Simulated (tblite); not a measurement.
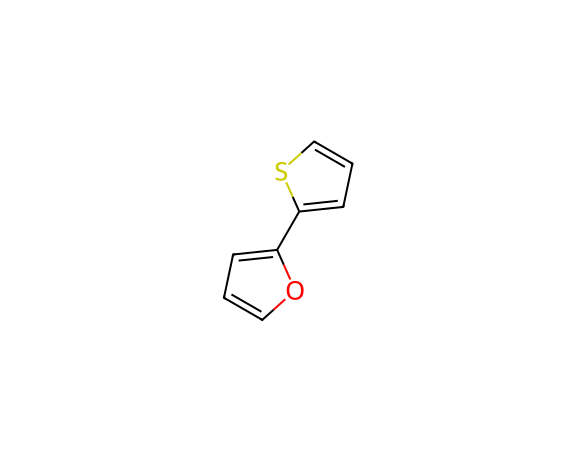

The picture comes from a calculation with tblite.

**Write the SMILES.**

c1coc(-c2cccs2)c1

**What is the molecular formula?**

C8H6OS.

**An optimisation with GFN2-xTB gave a structure of which point group?**

Cs. Other conformers may differ.
